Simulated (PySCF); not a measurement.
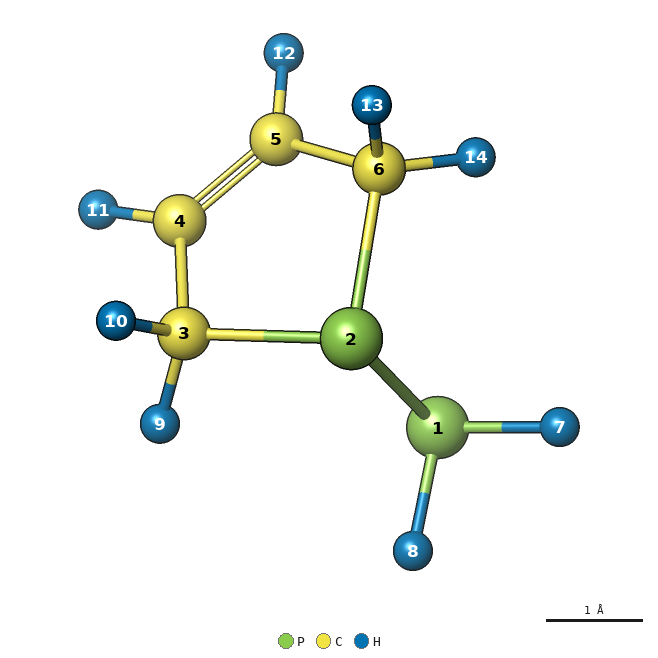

The atoms are numbered. The computed structure is the end point of a GFN2-xTB optimisation. No frequency run is at hand to confirm it as a minimum.

What is the geometry at C3?

C3 has 4 neighbours (P2 at 1.87, C4 at 1.50, H9 at 1.09, H10 at 1.10 Å); the arrangement is tetrahedral.

What is the geometry at C4?

C4 has 3 neighbours (C3 at 1.50, C5 at 1.32, H11 at 1.08 Å); the arrangement is trigonal planar.

How are the neighbours of atom 1 arranged?

P1 has 3 neighbours (P2 at 2.18, H7 at 1.39, H8 at 1.39 Å); the arrangement is trigonal pyramidal.

Describe the coordination of atom 2.

P2 has 3 neighbours (P1 at 2.18, C3 at 1.87, C6 at 1.87 Å); the arrangement is trigonal pyramidal.

What is the dihedral angle C3–P2–C6–C5?

17° in size, that is syn (eclipsed).

The TDDFT B3LYP/def2-SVPD run behind this (14 atoms in its input) took 62 s on one thread (processor not recorded).
